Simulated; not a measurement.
## Single-point calculation of SiC8

The run: single-point calculation of SiC8 (slab, 9 atoms in the cell). Method and program: DFT, PBE, dispersion d3bj, plane waves, PAW, PAW set soft_1, spin-polarised.

Figures and captions count atoms from 1; the log counts them from 0 in places.

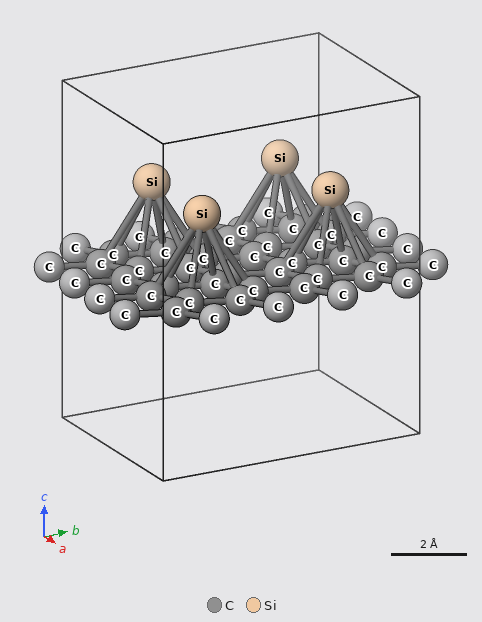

*The structure as given in the input (ball-and-stick view of the 2 × 2 repeat of the cell, with the vacuum cut short, seen slightly off an axis; neighbours outside the cell are drawn fainter).*

**Input**
```yaml
crystal:
  lattice:
    - [4.9314011751, 0.0, 0.0]
    - [-2.4657005876, 4.2707186939, 0.0]
    - [0.0, 0.0, 15.5]
  atoms:
    - { symbol: C, position: [0.1666666667, 0.3333333333, 0.2580645161] }
    - { symbol: C, position: [0.1666666667, 0.8333333333, 0.2580645161] }
    - { symbol: C, position: [0.6666666667, 0.3333333333, 0.2580645161] }
    - { symbol: C, position: [0.6666666667, 0.8333333333, 0.2580645161] }
    - { symbol: C, position: [0.3333333333, 0.1666666667, 0.2580645161] }
    - { symbol: C, position: [0.3333333333, 0.6666666667, 0.2580645161] }
    - { symbol: C, position: [0.8333333333, 0.1666666667, 0.2580645161] }
    - { symbol: C, position: [0.8333333333, 0.6666666667, 0.2580645161] }
    - { symbol: Si, position: [0.5, 0.5, 0.3979591997], spin: 2.0 }
basis:
  ecutwfc: 420
kpoints:
  mp_grid: { grid: [6, 6, 1] }
hamiltonian:
  xc: pbe
  pseudopotentials: { kind: paw, paw: { folder: soft_1 } }
  dispersion: d3bj
scf:
  occupations: { method: gaussian, width: 0.1 }
  n_extra_bands: 2
output:
  forces: true
  eigenvalues: true
magnetization:
  spin_polarized: true
efield:
  axis: 3
  dipole_correction: true
  ramp_width: 0.04
```

Hardware: 1 thread of Arm Neoverse N1, 98 GiB of memory available, shared host.

Launched with:
```bash
dft run input.yaml --threads 1 --pin off --max-ram 3072MiB --backend cpu --events-out ev --progress --plain --runs-dir out
```

**Output**
```
Warning: the band count 20 (scf.n_extra_bands) hosts the net moment |M| = 2.0000 μB (N_el = 36) but caps the reachable moment at 2·n_bands − N_el = 4.0000 μB, below the 28 bands that the automatic rule leaves for it — a moment growing past the seed, or the majority channel's smearing tail, pins there with fewer empty majority states than that count leaves; raise or omit scf.n_extra_bands unless the cap is intended
scf.n_extra_bands = 2 over 18 filled bands (N_el = 36.0): the run solves 20 bands
Engine: dft, aarch64-unknown-linux-gnu
Pseudopotentials: kind: paw
Pseudopotential: C, paw, valence charge 4, recommended cutoff 420 eV (normal), [file]
Pseudopotential: Si, paw, valence charge 4, recommended cutoff 420 eV (normal), [file]
Functional definition: PBE
  parameter kappa = 0.804
  parameter beta = 0.06672455060314922
  exchange = pbe_x(kappa = kappa, mu = beta*pi^2/3)
  correlation = pbe_c(beta = beta)
Crystal: 9 atoms, lattice volume = 326.440 Å³
Basis set: ecut = 420 eV, 6429 PW (Γ), exchange–correlation on 72×72×216 points (8 copies of the dense FFT grid, shifted against one another)
Bands: 20, of which v1, the nominal top of the filled ones, is band 18 counted from 1 (17 counted from 0)
Symmetry: 12 space group operations
k-points: 7 of 36
Non-local potential: C, projectors of the file, l = 0: 2, l = 1: 2, l = 2: 1
Non-local potential: Si, projectors of the file, l = 0: 2, l = 1: 2, l = 2: 1
PAW form: soft (Blöchl's): semilocal exchange-correlation on the pseudo side does not see the compensation charge
PAW one-centre angular grid: C, 110 points (default); XC on 64 Gauss nodes
PAW one-centre angular grid: Si, 110 points (default); XC on 64 Gauss nodes
Initial density: superposition of atomic densities (neutral atoms: chi_scale 0, normalization atom)
Starting moments: Σ|m| = 2 μB on 1 of 9 sites
Initial wavefunctions: pseudopotential atomic-orbital guess
Functional: x = pbe(κ = 0.804, μ = 0.2195149727645171), c = pbe(β = 0.06672455060314922)
SCF iter   1: F=—  HF=-2647.109938 eV  |F-HF|=—  |Δ(HF+E_count)|=         —  Δρ=3.68e-2 (↑3.68e-2 ↓3.20e-2)  dr2=2.94e1  dr2_m=3.50e-1  M=0.100 μB ∫|m|=0.233 μB  β_m=0.30  ethr=3.10e-3  p=0.000 e·Å  D=4.47e-7 V/Å  ΔV_dip=-0.00 eV  dr2_dipole=3.00e0  V_vac-E_F(+/−)=6.45/6.45 eV  ⟨swp⟩=9.0  Hψ=1897  notcnv=0
efield: sawtooth ramp at fractional position 0.8080 (placed from the atoms, in the widest stretch of the axis that holds none; the zero of the levels goes with the place), width 0.0400; the density the first Hamiltonian is built on has a dipole p = 0.000 e·Å; the dipole correction subtracts the counter field D = 4.47e-7 V/Å, which shifts the + side's vacuum level by -0.00 eV against the − side's; the planar-averaged density in the ramp window peaks in size at 5.8e-7 e/Å³
preconditioner: auto → LDOS  [metal: Δε(μ)=0.092 eV  Ē_g=10.837 eV  σ=0.100 eV  W_gap=0.42  n_scr=38 (ndim 8)  ℏωp=11.5 eV  f_vac=0.614  D(μ)=1.69/eV (n_scr^D=4)]
spin=Collinear: LDOS preconditioning applied to the charge; magnetization (m = ρ↑ − ρ↓) channel mixes plain (no charge-response kernel on spin).
SCF iter   2: F=—  HF=-2642.316126 eV  |F-HF|=—  |Δ(HF+E_count)|=    4.79e0  Δρ=2.33e-2 (↑2.33e-2 ↓2.06e-2)  dr2=1.10e1  dr2_m=1.22e-1  M=0.307 μB ∫|m|=0.518 μB  β_m=0.30  ethr=3.10e-3  p=0.138 e·Å  D=7.64e-2 V/Å  ΔV_dip=-1.18 eV  dr2_dipole=8.79e-1  V_vac-E_F(+/−)=4.22/5.40 eV  ⟨swp⟩=3.0  Hψ=698  notcnv=0  κ⁻¹=1.0e0(r=1)
preconditioner: auto → Resta (q_TF=auto, 1.889 Å⁻¹)  ε∞=2.3  [insulator: Δε(μ)=0.195 eV  Ē_g=10.391 eV  σ=0.100 eV  W_gap=0.55  n_scr=38 (ndim 8)  ℏωp=11.8 eV  f_vac=0.627  D(μ)=2.45/eV (n_scr^D=4)  ε∞_Penn≈2.3  vacuum switching on, ρ_ref=7.8e-3 e/Å³]
spin=Collinear: Resta preconditioning applied to the charge; magnetization (m = ρ↑ − ρ↓) channel mixes plain (no charge-response kernel on spin).
SCF iter   3: F=—  HF=-2640.470587 eV  |F-HF|=—  |Δ(HF+E_count)|=    1.85e0  Δρ=8.69e-3 (↑6.90e-3 ↓8.69e-3)  dr2=3.94e0  dr2_m=3.27e-2  M=0.542 μB ∫|m|=0.650 μB  β_m=0.30  ethr=3.10e-3  p=0.275 e·Å  D=1.52e-1 V/Å  ΔV_dip=-2.36 eV  dr2_dipole=1.30e0  V_vac-E_F(+/−)=2.56/4.92 eV  ⟨swp⟩=4.1  Hψ=758  notcnv=0  κ⁻¹=9.9e-3(r=2)
SCF iter   4: F=—  HF=-2640.242340 eV  |F-HF|=—  |Δ(HF+E_count)|=   2.28e-1  Δρ=7.55e-3 (↑6.20e-3 ↓7.55e-3)  dr2=1.67e0  dr2_m=3.66e-2  M=0.229 μB ∫|m|=0.420 μB  β_m=0.30  ethr=3.10e-3  p=0.212 e·Å  D=1.17e-1 V/Å  ΔV_dip=-1.82 eV  dr2_dipole=5.77e-1  V_vac-E_F(+/−)=2.88/4.69 eV  ⟨swp⟩=2.1  Hψ=412  notcnv=0  κ⁻¹=1.1e-3(r=3)
SCF iter   5: F=—  HF=-2640.124956 eV  |F-HF|=—  |Δ(HF+E_count)|=   1.17e-1  Δρ=4.12e-3 (↑4.12e-3 ↓3.42e-3)  dr2=2.07e-1  dr2_m=2.35e-2  M=0.118 μB ∫|m|=0.436 μB  β_m=0.30  ethr=3.10e-3  p=0.001 e·Å  D=7.89e-4 V/Å  ΔV_dip=-0.01 eV  dr2_dipole=2.79e-2  V_vac-E_F(+/−)=3.65/3.66 eV  ⟨swp⟩=3.1  Hψ=457  notcnv=0  κ⁻¹=1.5e-4(r=4)
SCF iter   6: F=—  HF=-2640.127844 eV  |F-HF|=—  |Δ(HF+E_count)|=   2.89e-3  Δρ=2.86e-3 (↑2.50e-3 ↓2.86e-3)  dr2=3.45e-2  dr2_m=1.66e-2  M=0.055 μB ∫|m|=0.335 μB  β_m=0.30  ethr=5.74e-4  p=0.019 e·Å  D=1.03e-2 V/Å  ΔV_dip=-0.16 eV  dr2_dipole=7.05e-3  V_vac-E_F(+/−)=3.52/3.68 eV  ⟨swp⟩=3.0  Hψ=628  notcnv=0  κ⁻¹=7.5e-5(r=5)
SCF iter   7: F=—  HF=-2640.154332 eV  |F-HF|=—  |Δ(HF+E_count)|=   2.65e-2  Δρ=2.01e-3 (↑2.01e-3 ↓1.82e-3)  dr2=4.66e-3  dr2_m=1.05e-2  M=0.025 μB ∫|m|=0.279 μB  β_m=0.30  ethr=9.58e-5  p=-0.007 e·Å  D=-3.98e-3 V/Å  ΔV_dip=0.06 eV  dr2_dipole=6.29e-4  V_vac-E_F(+/−)=3.62/3.56 eV  ⟨swp⟩=2.6  Hψ=490  notcnv=0  κ⁻¹=1.1e-5(r=6)
SCF iter   8: F=—  HF=-2640.166292 eV  |F-HF|=—  |Δ(HF+E_count)|=   1.20e-2  Δρ=1.60e-3 (↑1.60e-3 ↓1.41e-3)  dr2=2.91e-3  dr2_m=6.63e-3  M=0.011 μB ∫|m|=0.229 μB  β_m=0.30  ethr=1.30e-5  p=-0.011 e·Å  D=-6.08e-3 V/Å  ΔV_dip=0.09 eV  dr2_dipole=6.43e-4  V_vac-E_F(+/−)=3.63/3.54 eV  ⟨swp⟩=2.4  Hψ=445  notcnv=0  κ⁻¹=3.3e-6(r=7)
SCF iter   9: F=—  HF=-2640.173865 eV  |F-HF|=—  |Δ(HF+E_count)|=   7.57e-3  Δρ=1.27e-3 (↑1.10e-3 ↓1.27e-3)  dr2=2.12e-3  dr2_m=4.18e-3  M=0.005 μB ∫|m|=0.189 μB  β_m=0.31  ethr=8.08e-6  p=-0.004 e·Å  D=-2.06e-3 V/Å  ΔV_dip=0.03 eV  dr2_dipole=6.69e-4  V_vac-E_F(+/−)=3.60/3.57 eV  ⟨swp⟩=2.4  Hψ=380  notcnv=0
Mixer restart at iter 9: flushing history
spin-set hold released at iteration 9 (site moments contracting): the magnetisation degrees of freedom join the quasi-Newton model from the next iteration; the mixer history was flushed
SCF iter  10: F=—  HF=-2640.178624 eV  |F-HF|=—  |Δ(HF+E_count)|=   4.76e-3  Δρ=9.96e-4 (↑9.96e-4 ↓8.68e-4)  dr2=7.53e-4  dr2_m=2.58e-3  M=0.003 μB ∫|m|=0.157 μB  β_m=0.31  ethr=5.90e-6  p=-0.011 e·Å  D=-5.97e-3 V/Å  ΔV_dip=0.09 eV  dr2_dipole=1.90e-4  V_vac-E_F(+/−)=3.63/3.53 eV  ⟨swp⟩=2.2  Hψ=412  notcnv=0  κ⁻¹=1.0e0(r=1)
density mixer auto → broyden: gapped, with many states about μ (density of states about μ 0.79 of a free-electron gas's, 38 screened modes)
SCF iter  11: F=—  HF=-2640.180873 eV  |F-HF|=—  |Δ(HF+E_count)|=   2.25e-3  Δρ=8.05e-4 (↑7.76e-4 ↓8.05e-4)  dr2=6.44e-5  dr2_m=1.87e-3  M=0.002 μB ∫|m|=0.137 μB  β_m=0.33  ethr=2.09e-6  p=-0.008 e·Å  D=-4.45e-3 V/Å  ΔV_dip=0.07 eV  dr2_dipole=2.05e-5  V_vac-E_F(+/−)=3.62/3.55 eV  ⟨swp⟩=2.1  Hψ=396  notcnv=0  κ⁻¹=2.2e-2(r=2)
SCF iter  12: F=—  HF=-2640.186826 eV  |F-HF|=—  |Δ(HF+E_count)|=   5.95e-3  Δρ=2.63e-4 (↑2.63e-4 ↓2.53e-4)  dr2=1.11e-5  dr2_m=1.99e-4  M=0.000 μB ∫|m|=0.043 μB  β_m=0.31  ethr=1.79e-7  p=-0.010 e·Å  D=-5.57e-3 V/Å  ΔV_dip=0.09 eV  dr2_dipole=3.04e-6  V_vac-E_F(+/−)=3.64/3.55 eV  ⟨swp⟩=4.4  Hψ=842  notcnv=0  κ⁻¹=2.8e-4(r=3)
SCF iter  13: F=—  HF=-2640.187284 eV  |F-HF|=—  |Δ(HF+E_count)|=   4.58e-4  Δρ=8.92e-5 (↑4.91e-5 ↓8.92e-5)  dr2=7.75e-5  dr2_m=1.33e-5  M=0.000 μB ∫|m|=0.015 μB  β_m=0.30  ethr=3.07e-8  p=-0.009 e·Å  D=-4.92e-3 V/Å  ΔV_dip=0.08 eV  dr2_dipole=2.30e-5  V_vac-E_F(+/−)=3.63/3.56 eV  ⟨swp⟩=3.6  Hψ=791  notcnv=0  κ⁻¹=4.4e-5(r=4)
SCF iter  14: F=—  HF=-2640.187327 eV  |F-HF|=—  |Δ(HF+E_count)|=   4.30e-5  Δρ=2.94e-5 (↑2.94e-5 ↓2.73e-5)  dr2=1.32e-6  dr2_m=2.34e-6  M=0.000 μB ∫|m|=0.005 μB  β_m=0.30  ethr=3.07e-8  p=-0.010 e·Å  D=-5.44e-3 V/Å  ΔV_dip=0.08 eV  dr2_dipole=2.65e-7  V_vac-E_F(+/−)=3.64/3.55 eV  ⟨swp⟩=3.0  Hψ=591  notcnv=0  κ⁻¹=4.3e-5(r=5)
SCF iter  15: F=—  HF=-2640.187334 eV  |F-HF|=—  |Δ(HF+E_count)|=   7.55e-6  Δρ=1.57e-5 (↑1.57e-5 ↓1.57e-5)  dr2=9.32e-8  dr2_m=7.34e-7  M=0.000 μB ∫|m|=0.003 μB  β_m=1.11  ethr=2.78e-10  p=-0.010 e·Å  D=-5.38e-3 V/Å  ΔV_dip=0.08 eV  dr2_dipole=1.75e-8  V_vac-E_F(+/−)=3.64/3.55 eV  ⟨swp⟩=7.0  Hψ=2058  notcnv=0  κ⁻¹=1.0e-5(r=6)
SCF iter  16: F=—  HF=-2640.187338 eV  |F-HF|=—  |Δ(HF+E_count)|=   3.60e-6  Δρ=2.92e-6 (↑2.92e-6 ↓2.87e-6)  dr2=2.43e-8  dr2_m=2.34e-8  M=0.000 μB ∫|m|=0.001 μB  β_m=0.81  ethr=2.59e-10  p=-0.010 e·Å  D=-5.40e-3 V/Å  ΔV_dip=0.08 eV  dr2_dipole=1.71e-9  V_vac-E_F(+/−)=3.64/3.55 eV  ⟨swp⟩=8.4  Hψ=1819  notcnv=0  κ⁻¹=2.7e-6(r=7)
SCF iter  17: F=—  HF=-2640.187338 eV  |F-HF|=—  |Δ(HF+E_count)|=   1.34e-7  Δρ=1.35e-6 (↑1.05e-6 ↓1.35e-6)  dr2=5.46e-8  dr2_m=2.61e-9  M=0.000 μB ∫|m|=0.000 μB  β_m=0.30  ethr=6.75e-11  p=-0.010 e·Å  D=-5.38e-3 V/Å  ΔV_dip=0.08 eV  dr2_dipole=1.45e-8  V_vac-E_F(+/−)=3.64/3.55 eV  ⟨swp⟩=5.1  Hψ=1165  notcnv=0  κ⁻¹=1.9e-7(r=8)
SCF iter  18: F=—  HF=-2640.187338 eV  |F-HF|=—  |Δ(HF+E_count)|=   3.58e-9  Δρ=1.68e-7 (↑1.68e-7 ↓1.62e-7)  dr2=3.50e-10  dr2_m=5.68e-11  M=0.000 μB ∫|m|=0.000 μB  β_m=0.42  ethr=6.75e-11  p=-0.010 e·Å  D=-5.39e-3 V/Å  ΔV_dip=0.08 eV  dr2_dipole=1.03e-10  V_vac-E_F(+/−)=3.64/3.55 eV  ⟨swp⟩=4.6  Hψ=1067  notcnv=0  κ⁻¹=1.5e-8(r=8)
SCF iter  19: F=-2640.187338 eV  HF=-2640.187338 eV  |F-HF|=3.05e-11  |Δ(HF+E_count)|=  2.16e-10  Δρ=9.37e-8 (↑8.28e-8 ↓9.37e-8)  dr2=8.90e-11  dr2_m=1.79e-11  M=-0.000 μB ∫|m|=0.000 μB  ethr=1.00e-12  p=-0.010 e·Å  D=-5.39e-3 V/Å  ΔV_dip=0.08 eV  dr2_dipole=2.04e-11  V_vac-E_F(+/−)=3.64/3.55 eV  ⟨swp⟩=3.0  Hψ=678  notcnv=0
SCF 1 converged in 19 iterations: F = -2640.187338 eV  dr2 = 8.90e-11
  greatest PAW one-centre occupation: 0.757 electrons in one spin orbital (limit 2), on the Si atom at site 8 (counted from 0), in its partial waves of l = 0
```

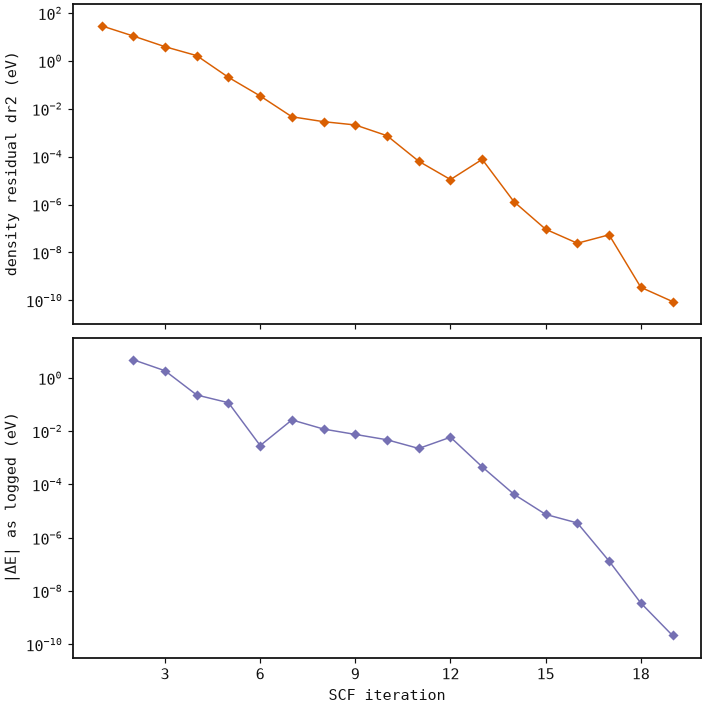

*Convergence of the self-consistent field: density residual dr2 and size of the energy change against the SCF iteration.*

The residual falls unevenly and jumps up by a factor of two or more 2 times on the way down.

```
WARN: the starting moments were not kept: the SCF closed with an absolute magnetisation of 6.8e-6 μB, where they sum to 2 μB in size (1 site). That is at most 0.1 of that sum. Measured as dr2_m measures the in/out step, that magnetisation stands 2.7e-12 eV from none, at or under the dr2_threshold of 1.0e-7 eV: it is no larger than a step whose dr2_m would equal this threshold. The system may hold no moment; this SCF shows only that its start led to no more than that. To try another start: raise the starting moments (crystal.atoms[].spin, magnetization.per_species, magnetization.initial_magnetization, or on a non-collinear deck that types none of these the spinor_matrix: blocks that start its atoms; where the total moment is fixed, keep their sum and leave initial_magnetization as it is; typed ones take the place of any that the run laid by itself, positive ones on a crystal's lanthanoids without a Hubbard term where scf.initial_density.shell_occupations: [] is typed) or, if the notice of its spin-set hold's release reads "site moments contracting" or "site moments show no strong build", lengthen the hold (scf.mixing.spin_hold: { on: { confirm: 4 } }). Each may lead to a state that holds a moment. A second SCF, from the converged charge density, with the starting moments and any scf.initial_density.shell_occupations laid on it anew, would have followed, and was not run: the deck does not ask for one (magnetization.retry_lost_moments is false, the default). To let it run, set magnetization.retry_lost_moments: true and run the deck again, where that key's refused combinations let it; where memory then withholds it, that run's warning says so.
this state was not tested for a lower state beside it, because the mixer in use, unlike msr1, does not test its closes by its own steps (another_mixer; see scf.mixing.algorithm and scf.lower_state_search)
SCF converged after 19 iterations
Magnetization: -0.0000 μB (18.0000 up, 18.0000 down)
Absolute magnetization: 0.0000 μB (∫|ρ↑−ρ↓|, with the PAW one-centre terms)
Spin contamination: 0.0000 ħ² per cell (⟨S²⟩ above its minimum at these occupations)
Per-site moments (μB) at R_I (Å): [(2.0754459766525601e-7, 0.5872238204104958), (-1.486238345848114e-7, 0.5872238204104956), (2.0754459766151046e-7, 0.5872238204104961), (2.0754459767666118e-7, 0.5872238204104959), (2.0754459766064548e-7, 0.5872238204104959), (2.0754459765631137e-7, 0.587223820410496), (-1.4862383459561443e-7, 0.5872238204104958), (2.0754459764159621e-7, 0.5872238204104956), (-1.1658092948380031e-6, 1.069988569804555)]
Free energy (F): -2640.187338 eV
Harris-Foulkes:  -2640.187338 eV  (|F-HF|=3.05e-11)
Internal energy: -2640.187299 eV  (E = F + TS)
E sigma→0 (E₀):  -2640.187319 eV
Entropy (-TS):   -0.000039 eV (-0.004 meV/atom)
Fermi energy:    -0.405623 eV
Dipole field:    D = -0.005385 V/Å  (p = -0.009715 e·Å, saw-weighted, corrected)
Work function:   Φ+ = 3.6361 eV   Φ− = 3.5527 eV
Levels:          The Fermi level and band energies are counted from a zero that moves with the ramp; work functions are not
--- Per-component energies (eV) ---
  E_band       = -356.041694
  E_kinetic    = 746.374823
  E_local      = -10797.992405  (includes V_loc(G=0)·N_el)
  E_nonlocal   = 210.414572
  E_hartree    = 5028.019643
  E_xc         = -430.231520
  E_vxc        = -507.621518  (∫ρ·V_xc dr)
  E_paw        = -1311.072511  (= ΣΔE_a)
  E_vpaw       = -63.092590  (= ΣTr[D̂ρ^β])
  E_aug_tail   = 0.000179  (compensation charges beyond the density's cutoff)
  E_efield     = 0.000026  (sawtooth field / dipole correction)
  E_vefield    = -0.163422  (∫n·V_field dr)
  E_ewald      = 3915.306105
  E_disp       = -1.006210  (pairwise vdW)
  E_smearing   = -0.000039  (= −TS)
  E_closure    = 0.000000  (closes the sum)
  Σ components = -2640.187338   (vs F -2640.187338, Δ=0.00e0)
--- Forces (eV/Å), atoms counted from 1 ---
  atom   1  C     -0.47213759    -0.27258877     0.23814756
  atom   2  C      0.00000000     0.00000000    -0.70211673
  atom   3  C      0.47213759    -0.27258877     0.23814756
  atom   4  C     -0.00000000     0.54517753     0.23814756
  atom   5  C      0.00000000    -0.54517753     0.23814756
  atom   6  C     -0.47213759     0.27258877     0.23814756
  atom   7  C      0.00000000    -0.00000000    -0.70211673
  atom   8  C      0.47213759     0.27258877     0.23814756
  atom   9  Si     0.00000000     0.00000000    -0.02465940
  max |Σ_I F_I| component: 7.51e-6 eV/Å
--- Band table (eV; the first three rows and the last of 14) ---
  k-point 0 ↑: bands = ["-20.9954", "-15.8486", "-15.8486", "-15.3727", "-14.8696", "-14.5857", "-14.5857", "-10.0059", "-7.9228", "-7.7390", "-7.7390", "-6.4231", "-4.4956", "-4.4956", "-4.3917", "-4.3917", "-3.4429", "-1.1044", "0.0132", "0.0132"]
  k-point 1 ↑: bands = ["-20.8322", "-17.0091", "-16.1960", "-15.9686", "-14.0552", "-13.9687", "-13.1278", "-9.8428", "-8.3577", "-8.2336", "-7.6272", "-6.4866", "-5.0725", "-4.9630", "-4.7454", "-4.5754", "-3.7493", "-0.6920", "0.2815", "0.3194"]
  k-point 2 ↑: bands = ["-20.3470", "-18.3882", "-16.5916", "-16.4296", "-12.8379", "-12.8138", "-11.0314", "-9.5625", "-9.5033", "-9.2303", "-7.1595", "-6.9677", "-6.6782", "-5.6133", "-5.5360", "-4.7489", "-3.9832", "-0.6569", "0.3916", "0.5466"]
  k-point 6 ↓: bands = ["-19.3266", "-18.8775", "-18.8775", "-14.0029", "-14.0029", "-12.0153", "-9.2582", "-9.2582", "-8.9358", "-8.8989", "-7.8461", "-7.7668", "-7.7668", "-6.8907", "-6.8907", "-5.3499", "-1.8640", "-1.8640", "-0.1646", "-0.1646"]
```

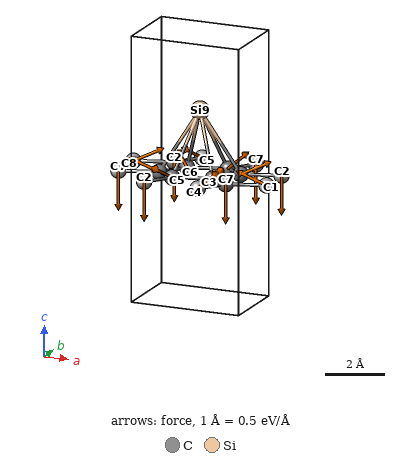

*Forces on the atoms as orange arrows (ball-and-stick view of the cell of the calculation, with the vacuum cut short, seen slightly off an axis; neighbours outside the cell are drawn fainter; atoms are numbered from 1 in the order of the input); the smallest are left out.*

The largest act on C2, C7 (0.70 eV/Å); C1, C3, C4, C5, C6, C8 (0.59 eV/Å). The geometry is not a stationary point of this energy.

**Results in brief**

- outcome: converged
- electrons treated: 36
- free energy: −2640.1873 eV
- Fermi energy: −0.406 eV
- gap on the k-point mesh: 0.49 eV
- net moment of the cell: 0.00 μB
- integrated absolute moment: 0.00 μB
- largest force (length of the vector): 0.702 eV/Å
- wall time: 33 s
- peak memory: 0.46 GiB

**Notes**

Settings chosen away from the usual ones: scf.n_extra_bands set to 2. Notes on the run: some starting moments were not kept; the state was not tested for a lower one.
